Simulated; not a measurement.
```sh
dft run in.yaml --threads 2 --pin off --events-out ev --progress --plain --max-ram 4352MiB
```

```yaml
crystal:
  periodic: [false, false, false]
  atoms:
    - {symbol: C, position_ang: [-0.122559, -0.803175, 0.095204]}
    - {symbol: Si, position_ang: [0.176159, 1.034758, 0.314025]}
    - {symbol: H, position_ang: [-0.204816, -1.054886, -0.966552]}
    - {symbol: H, position_ang: [0.699171, -1.383331, 0.519527]}
    - {symbol: H, position_ang: [-1.047092, -1.107736, 0.589524]}
    - {symbol: H, position_ang: [-0.951486, 1.846360, -0.225715]}
    - {symbol: H, position_ang: [1.450614, 1.468010, -0.326024]}
basis:
  gaussian: {orbitals: def2-TZVPP}
magnetization: {spin_polarized: true, initial_magnetization: 1}
hamiltonian: {xc: {name: B3LYP}, dispersion: d4}
```

What structure does this define?

It has 7 atoms: 1 carbon, 5 hydrogen and 1 silicon (CH5Si). Its SMILES string is `C[SiH2]`. It has no ring. Among its groups: Si–H bond. This geometry has Cs symmetry. It is an open-shell species. Coordination: 1 C tetrahedral; 1 Si trigonal pyramidal.

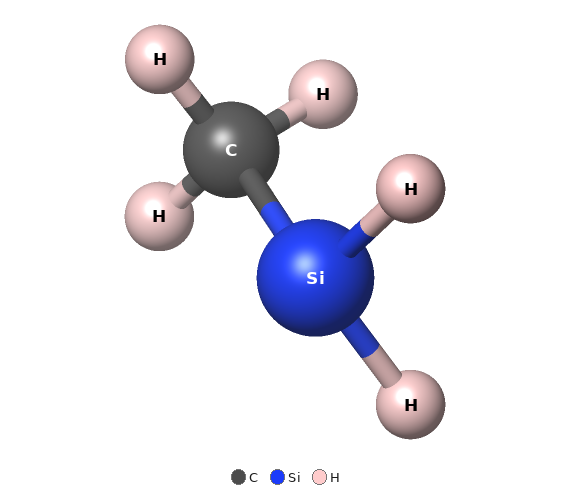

Time and hardware: the B3LYP-D4/def2-TZVPP run behind this (7 atoms in its input) took 2.2 s on 2 threads of Arm Neoverse V2. The host was shared, and the program was a development build.
